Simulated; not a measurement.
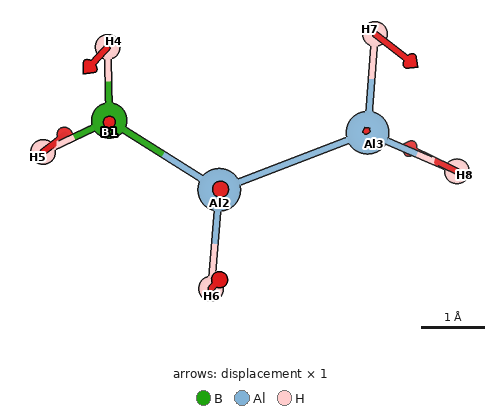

This is a relaxation of Al2BH5. The starting structure is drawn; red arrows show the displacements, at their true length. The two geometries are superimposed by the best rigid fit.

Style: ball-and-stick. Shown at a tilt.

Theory: RKS PBE0-D4/def2-TZVP. Settings: force threshold 0.005 eV/Å; at most 200 steps.

Which element moves most?

Answer. Hydrogen: up to 1.59 Å, against 0.40 Å for aluminium.

Describe the change and its energy.

Answer. The largest move after the best rigid fit is that of H8, 1.59 Å. By element the largest moves are H 1.59 Å, Al 0.40 Å, B 0.24 Å. Some distances before and after: Al2–Al3 2.566 → 2.595 Å, B1–H4 1.181 → 1.201 Å, Al3–H8 1.581 → 1.596 Å, Al2–H6 1.591 → 1.600 Å. Bond angles that change, for instance: Al2–Al3–H8 136.0° → 121.9°, Al2–Al3–H7 114.7° → 121.8°, H7–Al3–H8 109.3° → 116.3°. Among other motions, groups turn about B1–Al2 by about 90°, Al2–Al3 by about 90°. The energy falls by 10.2 kcal/mol in 21 accepted moves (23 points after the start). Largest force component: 0.56 eV/Å at the start, 0.0046 eV/Å at the end. The line search rejected the trial steps at points 11, 18 of the run, counted from 0. Cost: 42 s on 2 threads of Intel Xeon Platinum 8488C, on a shared host.
